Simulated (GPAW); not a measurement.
**Property calculation, with input and output: AlNH3Cl**

- system: AlNH3Cl
- method: PBE/dzp, RKS, scalar-relativistic datasets (GPAW 26.7.0)

The geometry comes from this level: PBE0-D4/def2-TZVP.

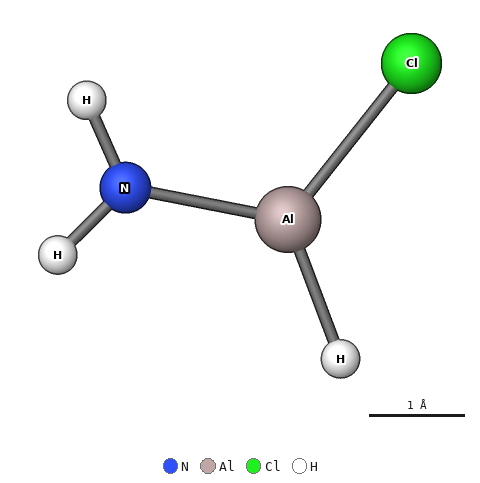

Fig. 1: The structure (ball-and-stick view, seen on its broad side). Sticks mark near contacts. Bond lengths as drawn: Al–Cl 2.10 Å, Al–H 1.57 Å, Al–N 1.76 Å and H–N 1.01 Å.

The input (AlClH3N.py)
```python
import numpy as np
from ase.io import read
from ase.units import Debye
from gpaw import GPAW

molecule = read('AlClH3N.xyz')
molecule.center(vacuum=4.5)

dft = GPAW(mode='lcao', basis='dzp', h=0.18, xc='PBE', maxiter=150, txt='-')
molecule.calc = dft

energy = molecule.get_potential_energy()
print(f'Energy                  {energy:.5f} eV')
forces = molecule.get_forces()
print('Forces (eV/Ang)')
for symbol, f in zip(molecule.symbols, forces):
    print(f'{symbol:2} {f[0]:9.4f} {f[1]:9.4f} {f[2]:9.4f}')
dipole = molecule.get_dipole_moment() / Debye
print(f'Dipole                  {np.linalg.norm(dipole):.3f} D')
homo, lumo = dft.get_homo_lumo()
print(f'HOMO                    {homo:.3f} eV')
print(f'LUMO = {lumo:.3f} eV')
print(f'Gap                     {lumo - homo:.3f} eV')
```

File AlClH3N.xyz
```
6

N     -0.631100     0.250900    -0.718800
Al     0.477600    -0.073800     0.603600
Cl     1.413500    -1.951500     0.645600
H     -1.134300     1.115000    -0.838800
H     -0.852600    -0.395100    -1.458900
H      0.769000     0.990400     1.721000
```

Run on 1 thread of Arm Neoverse V2, 24 GiB of memory available, shared host.

Run as:
```bash
OMP_NUM_THREADS=1 python AlClH3N.py
```

The program's output
```
__  _  _
 | _ |_)|_||  |
 |__||  | ||/\| - 26.7.0

units:  Angstrom and eV
cores:  1
OpenMP: False

Versions:
  Python: 3.12.14
  ASE:    3.29.0
  Numpy:  2.5.5
  Scipy:  1.18.1
  Libxc:  7.0.0

        _gpaw.cpython-312-aarch64-linux-gnu.so

Input parameters:
  mode=LCAO(),
  basis={'default': 'dzp'},
  h=0.18,
  maxiter=150,
  xc=XC(name='PBE')
        .---------------------------.
       /|                           |
      / |                           |
     /  |                           |
    /   |                           |
   /    |                           |
  /     |                           |
 *      |                           |
 |      |            H              |
 |      |                           |
 |      |           Al              |
 |      |       H    Cl             |
 |      |        N                  |
 |      |       H                   |
 |      |                           |
 |      .---------------------------.
 |     /                           /
 |    /                           /
 |   /                           /
 |  /                           /
 | /                           /
 |/                           /
 *---------------------------*

Atoms  # Å, Bohr magnetons
|   | symbol |        x |        y |        z |    initial magnetic moments |
|---|--------|----------|----------|----------|-----------------------------|
| 0 |      N | 5.003200 | 6.702400 | 5.240100 | ( 0.0000,  0.0000,  0.0000) |
| 1 |     Al | 6.111900 | 6.377700 | 6.562500 | ( 0.0000,  0.0000,  0.0000) |
| 2 |     Cl | 7.047800 | 4.500000 | 6.604500 | ( 0.0000,  0.0000,  0.0000) |
| 3 |      H | 4.500000 | 7.566500 | 5.120100 | ( 0.0000,  0.0000,  0.0000) |
| 4 |      H | 4.781700 | 6.056400 | 4.500000 | ( 0.0000,  0.0000,  0.0000) |
| 5 |      H | 6.403300 | 7.441900 | 7.679900 | ( 0.0000,  0.0000,  0.0000) |

Unit cell  # Å
| periodic |         x |         y |         z |   lengths |    angles |
|----------|-----------|-----------|-----------|-----------|-----------|
|       no | 11.547800 |  0.000000 |  0.000000 | 11.547800 | 90.000000 |
|       no |  0.000000 | 12.066500 |  0.000000 | 12.066500 | 90.000000 |
|       no |  0.000000 |  0.000000 | 12.179900 | 12.179900 | 90.000000 |

Number of symmetries: 1
Symmetry operations  # r_c * U_cc + t_c -> r_c
|   | kind |            matrix            |
|---|------|------------------------------|
| 0 |  E   |  1, 0, 0,  0, 1, 0,  0, 0, 1 |

BZ-sampling:
  Number of BZ points: 1
  Number of IBZ points: 1

  Monkhorst-Pack size: [1, 1, 1]
  Monkhorst-Pack shift: [0, 0, 0]

K-points  # in reciprocal-cell coordinates
|   |                                coordinates |     weight |
|---|--------------------------------------------|------------|
| 0 | (  0.00000000,   0.00000000,   0.00000000) | 1.00000000 |

basis functions: 54
Spin-components: 1 (collinear spins)
Bands:           15
Projectors:      24
Spin-degeneracy: 2
Datatype:        <class 'float'>

  Storage: CPU
  Wave functions: 6_480 bytes (6_480 per core)

Parallelization:
  kpt:    1
  domain: 1
  band:   1

Density:
  Valence electrons: 18.0
  Components: 1
  Grid points: [64 68 68]
  Charge: 0.0  # |e|

Potential:
  Grid points: [64 68 68]

species:
  N:
    name:    Nitrogen
    Z:       7.0
    valence: 5
    core:    2
    charge:  0.0  # [|e|]
    file:    N.PBE.gz
    compensation charges:
      type: gauss
      rc: 0.18  # [Å]
      lmax: 2
    cutoffs:
      filter: 1.11  # [Å]
      core: 0.96  # [Å]
    projectors
    | kind |    occ | energy [eV] | rcut [Å] |
    |------|--------|-------------|----------|
    |   2s |  2.000 |     -18.583 |    0.603 |
    |   2p |  3.000 |      -7.089 |    0.529 |
    |    s |        |       8.629 |    0.603 |
    |    p |        |      20.123 |    0.529 |
    |    d |        |       0.000 |    0.577 |

    LCAO basis set for N:
      Name: dzp
      File: N.dzp.basis.gz
      Number of radial functions: 5
      Number of spherical harmonics: 13
        l=0, rc=4.8594 Bohr: 2s-sz confined orbital
        l=1, rc=6.0625 Bohr: 2p-sz confined orbital
        l=0, rc=2.6094 Bohr: 2s-dz split-valence wave
        l=1, rc=3.2656 Bohr: 2p-dz split-valence wave
        l=2, rc=6.0625 Bohr: d-type Gaussian polarization
      Number of RI-basis functions 0

  Al:
    name:    Aluminium
    Z:       13.0
    valence: 3
    core:    10
    charge:  0.0  # [|e|]
    file:    Al.PBE.gz
    compensation charges:
      type: gauss
      rc: 0.34  # [Å]
      lmax: 2
    cutoffs:
      filter: 1.91  # [Å]
      core: 2.36  # [Å]
    projectors
    | kind |    occ | energy [eV] | rcut [Å] |
    |------|--------|-------------|----------|
    |   3s |  2.000 |      -7.753 |    1.085 |
    |   3p |  1.000 |      -2.712 |    1.085 |
    |    s |        |      19.459 |    1.085 |
    |    p |        |      24.499 |    1.085 |
    |    d |        |       0.000 |    1.085 |

    LCAO basis set for Al:
      Name: dzp
      File: Al.dzp.basis.gz
      Number of radial functions: 5
      Number of spherical harmonics: 13
        l=0, rc=7.8750 Bohr: 3s-sz confined orbital
        l=1, rc=10.4219 Bohr: 3p-sz confined orbital
        l=0, rc=4.6094 Bohr: 3s-dz split-valence wave
        l=1, rc=6.2812 Bohr: 3p-dz split-valence wave
        l=2, rc=10.4219 Bohr: d-type Gaussian polarization
      Number of RI-basis functions 0

  Cl:
    name:    Chlorine
    Z:       17.0
    valence: 7
    core:    10
    charge:  0.0  # [|e|]
    file:    Cl.PBE.gz
    compensation charges:
      type: gauss
      rc: 0.25  # [Å]
      lmax: 2
    cutoffs:
      filter: 1.40  # [Å]
      core: 1.49  # [Å]
    projectors
    | kind |    occ | energy [eV] | rcut [Å] |
    |------|--------|-------------|----------|
    |   3s |  2.000 |     -20.689 |    0.794 |
    |   3p |  5.000 |      -8.594 |    0.794 |
    |    s |        |       6.523 |    0.794 |
    |    p |        |      18.617 |    0.794 |
    |    d |        |       0.000 |    0.794 |

    LCAO basis set for Cl:
      Name: dzp
      File: Cl.dzp.basis.gz
      Number of radial functions: 5
      Number of spherical harmonics: 13
        l=0, rc=5.1719 Bohr: 3s-sz confined orbital
        l=1, rc=6.2656 Bohr: 3p-sz confined orbital
        l=0, rc=2.8281 Bohr: 3s-dz split-valence wave
        l=1, rc=3.5156 Bohr: 3p-dz split-valence wave
        l=2, rc=6.2656 Bohr: d-type Gaussian polarization
      Number of RI-basis functions 0

  H:
    name:    Hydrogen
    Z:       1.0
    valence: 1
    core:    0
    charge:  0.0  # [|e|]
    file:    H.PBE.gz
    compensation charges:
      type: gauss
      rc: 0.15  # [Å]
      lmax: 2
    cutoffs:
      filter: 0.85  # [Å]
      core: 0.53  # [Å]
    projectors
    | kind |    occ | energy [eV] | rcut [Å] |
    |------|--------|-------------|----------|
    |   1s |  1.000 |      -6.494 |    0.476 |
    |    s |        |      20.717 |    0.476 |
    |    p |        |       0.000 |    0.476 |

    LCAO basis set for H:
      Name: dzp
      File: H.dzp.basis.gz
      Number of radial functions: 3
      Number of spherical harmonics: 5
        l=0, rc=6.4219 Bohr: 1s-sz confined orbital
        l=0, rc=3.6094 Bohr: 1s-dz split-valence wave
        l=1, rc=6.4219 Bohr: p-type Gaussian polarization
      Number of RI-basis functions 0

Reference energy: -20677.564652  # eV

eigensolver:
  <gpaw.new.lcao.eigensolver.LCAOEigensolver object at 0xf671ae883bf0>
density mixing:
  MSR1-Mixer
  Pratt-step length: 0.05
  Maximum mixing coefficient: 0.75
  Old densities: 10
  SVD Regularization: 0.005
  Good broyden scale: 1.0
  Trust region scale: 1.0
  Backstep threshold: 4.0
  History deletion threshold: 6.0
  Fourier metric: weight=20.0, sigma=0.015

occupation numbers:
  # Zero width

FastPoissonSolver using
    Stencil: 6*3+1=19 point O(h^6) finite-difference Laplacian
    FFT axes: []
    FST axes: [np.int64(0), np.int64(1), np.int64(2)]

xc functional:
  name: PBE with 2 nearest neighbor stencil
interpolation: tri-quintic # 5. degree polynomial

        .---------------------------.
       /|                           |
      / |                           |
     /  |                           |
    /   |                           |
   /    |                           |
  /     |                           |
 *      |                           |
 |      |            H              |
 |      |                           |
 |      |           Al              |
 |      |       H    Cl             |
 |      |        N                  |
 |      |       H                   |
 |      |                           |
 |      .---------------------------.
 |     /                           /
 |    /                           /
 |   /                           /
 |  /                           /
 | /                           /
 |/                           /
 *---------------------------*

Atoms  # Å, Bohr magnetons
|   | symbol |        x |        y |        z |    initial magnetic moments |
|---|--------|----------|----------|----------|-----------------------------|
| 0 |      N | 5.003200 | 6.702400 | 5.240100 | ( 0.0000,  0.0000,  0.0000) |
| 1 |     Al | 6.111900 | 6.377700 | 6.562500 | ( 0.0000,  0.0000,  0.0000) |
| 2 |     Cl | 7.047800 | 4.500000 | 6.604500 | ( 0.0000,  0.0000,  0.0000) |
| 3 |      H | 4.500000 | 7.566500 | 5.120100 | ( 0.0000,  0.0000,  0.0000) |
| 4 |      H | 4.781700 | 6.056400 | 4.500000 | ( 0.0000,  0.0000,  0.0000) |
| 5 |      H | 6.403300 | 7.441900 | 7.679900 | ( 0.0000,  0.0000,  0.0000) |

Unit cell  # Å
| periodic |         x |         y |         z |   lengths |    angles |
|----------|-----------|-----------|-----------|-----------|-----------|
|       no | 11.547800 |  0.000000 |  0.000000 | 11.547800 | 90.000000 |
|       no |  0.000000 | 12.066500 |  0.000000 | 12.066500 | 90.000000 |
|       no |  0.000000 |  0.000000 | 12.179900 | 12.179900 | 90.000000 |

Number of symmetries: 1
Symmetry operations  # r_c * U_cc + t_c -> r_c
|   | kind |            matrix            |
|---|------|------------------------------|
| 0 |  E   |  1, 0, 0,  0, 1, 0,  0, 0, 1 |

BZ-sampling:
  Number of BZ points: 1
  Number of IBZ points: 1

  Monkhorst-Pack size: [1, 1, 1]
  Monkhorst-Pack shift: [0, 0, 0]

K-points  # in reciprocal-cell coordinates
|   |                                coordinates |     weight |
|---|--------------------------------------------|------------|
| 0 | (  0.00000000,   0.00000000,   0.00000000) | 1.00000000 |

basis functions: 54
Spin-components: 1 (collinear spins)
Bands:           15
Projectors:      24
Spin-degeneracy: 2
Datatype:        <class 'float'>

  Storage: CPU
  Wave functions: 6_480 bytes (6_480 per core)

Parallelization:
  kpt:    1
  domain: 1
  band:   1

Density:
  Valence electrons: 18.0
  Components: 1
  Grid points: [64 68 68]
  Charge: 0.0  # |e|

Potential:
  Grid points: [64 68 68]

species:
  N:
    name:    Nitrogen
    Z:       7.0
    valence: 5
    core:    2
    charge:  0.0  # [|e|]
    file:    N.PBE.gz
    compensation charges:
      type: gauss
      rc: 0.18  # [Å]
      lmax: 2
    cutoffs:
      filter: 1.11  # [Å]
      core: 0.96  # [Å]
    projectors
    | kind |    occ | energy [eV] | rcut [Å] |
    |------|--------|-------------|----------|
    |   2s |  2.000 |     -18.583 |    0.603 |
    |   2p |  3.000 |      -7.089 |    0.529 |
    |    s |        |       8.629 |    0.603 |
    |    p |        |      20.123 |    0.529 |
    |    d |        |       0.000 |    0.577 |

    LCAO basis set for N:
      Name: dzp
      File: N.dzp.basis.gz
      Number of radial functions: 5
      Number of spherical harmonics: 13
        l=0, rc=4.8594 Bohr: 2s-sz confined orbital
        l=1, rc=6.0625 Bohr: 2p-sz confined orbital
        l=0, rc=2.6094 Bohr: 2s-dz split-valence wave
        l=1, rc=3.2656 Bohr: 2p-dz split-valence wave
        l=2, rc=6.0625 Bohr: d-type Gaussian polarization
      Number of RI-basis functions 0

  Al:
    name:    Aluminium
    Z:       13.0
    valence: 3
    core:    10
    charge:  0.0  # [|e|]
    file:    Al.PBE.gz
    compensation charges:
      type: gauss
      rc: 0.34  # [Å]
      lmax: 2
    cutoffs:
      filter: 1.91  # [Å]
      core: 2.36  # [Å]
    projectors
    | kind |    occ | energy [eV] | rcut [Å] |
    |------|--------|-------------|----------|
    |   3s |  2.000 |      -7.753 |    1.085 |
    |   3p |  1.000 |      -2.712 |    1.085 |
    |    s |        |      19.459 |    1.085 |
    |    p |        |      24.499 |    1.085 |
    |    d |        |       0.000 |    1.085 |

    LCAO basis set for Al:
      Name: dzp
      File: Al.dzp.basis.gz
      Number of radial functions: 5
      Number of spherical harmonics: 13
        l=0, rc=7.8750 Bohr: 3s-sz confined orbital
        l=1, rc=10.4219 Bohr: 3p-sz confined orbital
        l=0, rc=4.6094 Bohr: 3s-dz split-valence wave
        l=1, rc=6.2812 Bohr: 3p-dz split-valence wave
        l=2, rc=10.4219 Bohr: d-type Gaussian polarization
      Number of RI-basis functions 0

  Cl:
    name:    Chlorine
    Z:       17.0
    valence: 7
    core:    10
    charge:  0.0  # [|e|]
    file:    Cl.PBE.gz
    compensation charges:
      type: gauss
      rc: 0.25  # [Å]
      lmax: 2
    cutoffs:
      filter: 1.40  # [Å]
      core: 1.49  # [Å]
    projectors
    | kind |    occ | energy [eV] | rcut [Å] |
    |------|--------|-------------|----------|
    |   3s |  2.000 |     -20.689 |    0.794 |
    |   3p |  5.000 |      -8.594 |    0.794 |
    |    s |        |       6.523 |    0.794 |
    |    p |        |      18.617 |    0.794 |
    |    d |        |       0.000 |    0.794 |

    LCAO basis set for Cl:
      Name: dzp
      File: Cl.dzp.basis.gz
      Number of radial functions: 5
      Number of spherical harmonics: 13
        l=0, rc=5.1719 Bohr: 3s-sz confined orbital
        l=1, rc=6.2656 Bohr: 3p-sz confined orbital
        l=0, rc=2.8281 Bohr: 3s-dz split-valence wave
        l=1, rc=3.5156 Bohr: 3p-dz split-valence wave
        l=2, rc=6.2656 Bohr: d-type Gaussian polarization
      Number of RI-basis functions 0

  H:
    name:    Hydrogen
    Z:       1.0
    valence: 1
    core:    0
    charge:  0.0  # [|e|]
    file:    H.PBE.gz
    compensation charges:
      type: gauss
      rc: 0.15  # [Å]
      lmax: 2
    cutoffs:
      filter: 0.85  # [Å]
      core: 0.53  # [Å]
    projectors
    | kind |    occ | energy [eV] | rcut [Å] |
    |------|--------|-------------|----------|
    |   1s |  1.000 |      -6.494 |    0.476 |
    |    s |        |      20.717 |    0.476 |
    |    p |        |       0.000 |    0.476 |

    LCAO basis set for H:
      Name: dzp
      File: H.dzp.basis.gz
      Number of radial functions: 3
      Number of spherical harmonics: 5
        l=0, rc=6.4219 Bohr: 1s-sz confined orbital
        l=0, rc=3.6094 Bohr: 1s-dz split-valence wave
        l=1, rc=6.4219 Bohr: p-type Gaussian polarization
      Number of RI-basis functions 0

Reference energy: -20677.564652  # eV

eigensolver:
  <gpaw.new.lcao.eigensolver.LCAOEigensolver object at 0xf671ae770170>
density mixing:
  MSR1-Mixer
  Pratt-step length: 0.05
  Maximum mixing coefficient: 0.75
  Old densities: 10
  SVD Regularization: 0.005
  Good broyden scale: 1.0
  Trust region scale: 1.0
  Backstep threshold: 4.0
  History deletion threshold: 6.0
  Fourier metric: weight=20.0, sigma=0.015

occupation numbers:
  # Zero width

FastPoissonSolver using
    Stencil: 6*3+1=19 point O(h^6) finite-difference Laplacian
    FFT axes: []
    FST axes: [np.int64(0), np.int64(1), np.int64(2)]

xc functional:
  name: PBE with 2 nearest neighbor stencil
interpolation: tri-quintic # 5. degree polynomial

Initialization done in: 4.424 s

convergence criteria:
- Maximum [total energy] change in last 3 cyles: 0.0005 eV / valence electron
- Maximum integral of absolute [dens]ity change: 0.0001 electrons / valence electron
- Maximum integral of absolute [eigenst]ate change: 4e-08 eV^2 / valence electron
maximum number of iterations: 150

SCF iterations
|iter     |     time |      energy | eigst |  dens |
|---------|----------|-------------|-------|-------|
|iter:   1| 00:00:04 |  -27.706488 |      c|       |
|iter:   2| 00:00:05 |  -27.119590 |      c| -0.71 |
|iter:   3| 00:00:05 |  -25.258295 |      c| -0.75 |
|iter:   4| 00:00:06 |  -25.229201 |      c| -1.31 |
|iter:   5| 00:00:06 |  -25.220107 |      c| -1.62 |
|iter:   6| 00:00:07 |  -25.219808 |      c| -2.30 |
|iter:   7| 00:00:08 |  -25.219789c|      c| -2.92 |
|iter:   8| 00:00:08 |  -25.219788c|      c| -3.55 |
|iter:   9| 00:00:09 |  -25.219788c|      c| -4.16c|

Converged in 9 steps
SCF loop duration: 4.946 s (0.550 s/step)
Energy contributions relative to reference atoms: (reference = -20677.564652)

Energy contributions:
  Kinetic:          30.872798
  Coulomb:         -30.600724
  Zero:              0.294333
  External:          0.000000
  Xc:              -25.786195
  Entropy:           0.000000
  Spinorbit:         0.000000
  ----------------------------
  Free energy:     -25.219788
  Extrapolated:    -25.219788

dipole moment: (-0.281692, 0.238578, -0.230929)  # |e|*Ang

Fermi level: -3.617
Eigenvalues  # (at kpt = [0.000, 0.000, 0.000])
| band index |      eig [eV] | occ [0-2] |
|------------|---------------|-----------|
|          0 |       -20.731 |     2.000 |
|          1 |       -19.763 |     2.000 |
|          2 |       -11.950 |     2.000 |
|          3 |       -11.001 |     2.000 |
|          4 |        -9.063 |     2.000 |
|          5 |        -8.013 |     2.000 |
|          6 |        -7.630 |     2.000 |
|          7 |        -7.198 |     2.000 |
|          8 |        -6.215 |     2.000 |
|          9 |        -1.020 |     0.000 |
|         10 |        -0.079 |     0.000 |
|         11 |         0.829 |     0.000 |
|         12 |         2.480 |     0.000 |
|         13 |         2.890 |     0.000 |
|         14 |         3.516 |     0.000 |

Gap: 5.195 eV
Transition (v -> c):
  (s=0, k=0, n=8, [0.00, 0.00, 0.00]) -> (s=0, k=0, n=9, [0.00, 0.00, 0.00])
No difference between direct/indirect transitions
vacuum-level: 0.000  # V
Energy                  -25.21979 eV

Forces  # eV/Ang
|        x |        y |        z |
|----------|----------|----------|
|  0.44696 | -0.09438 |  0.38919 |  # N    0
|  0.14044 |  0.20246 |  0.33089 |  # Al   1
|  0.18876 | -0.41569 |  0.00869 |  # Cl   2
| -0.51575 |  0.89667 | -0.10607 |  # H    3
| -0.21862 | -0.66843 | -0.74492 |  # H    4
|  0.00340 |  0.09085 |  0.06348 |  # H    5

Force computation time: 0.194  # s
Forces (eV/Ang)
N     0.4470   -0.0944    0.3892
Al    0.1404    0.2025    0.3309
Cl    0.1888   -0.4157    0.0087
H    -0.5157    0.8967   -0.1061
H    -0.2186   -0.6684   -0.7449
H     0.0034    0.0909    0.0635
Dipole                  2.091 D
HOMO                    -6.215 eV
LUMO = -1.020 eV
Gap                     5.195 eV
```

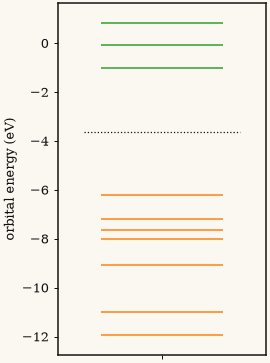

Fig. 2: Orbital energies near the frontier; the dotted line parts filled from empty levels, and levels within 0.02 eV of each other stand side by side. Highest filled −6.21 eV, lowest empty −1.02 eV, 5.19 eV apart.

Results in brief

```json
{"quantity": "outcome", "value": "converged"}
{"quantity": "energy relative to the program's reference atoms", "value": "−25.2198 eV"}
{"quantity": "basis functions", "value": "54"}
{"quantity": "largest force", "value": "1.040 eV/Å"}
{"quantity": "HOMO", "value": "−6.21 eV"}
{"quantity": "LUMO", "value": "−1.02 eV"}
{"quantity": "dipole moment", "value": "2.09 D"}
{"quantity": "wall time", "value": "10 s"}
{"quantity": "peak memory", "value": "0.72 GiB"}
```
